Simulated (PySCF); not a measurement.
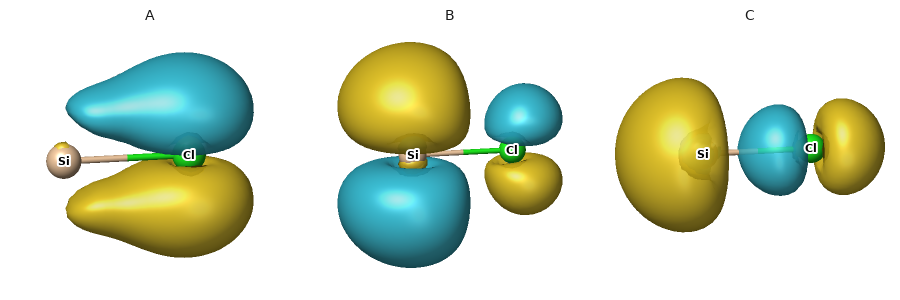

The picture shows: SiCl (charge +1). Three frontier orbitals, each drawn at the value that holds 80 % of its norm (yellow and cyan are the two phases), in no order; of a degenerate pair one member is drawn.

Method: PBE0/def2-SVP, non-relativistic Hamiltonian with scalar-relativistic core potentials where named, at a bond length of 1.978 Å (PySCF 2.14.0).

Question: Name the orbitals and rank them from lowest to highest energy.

Answer: Orbital A: π, occupied, −17.11 eV; mainly on Cl (90 %).
Orbital C: σ, occupied, −16.29 eV; shared between the atoms (Si 70 %, Cl 30 %).
Orbital B: π, empty, −9.73 eV; mainly on Si (90 %).
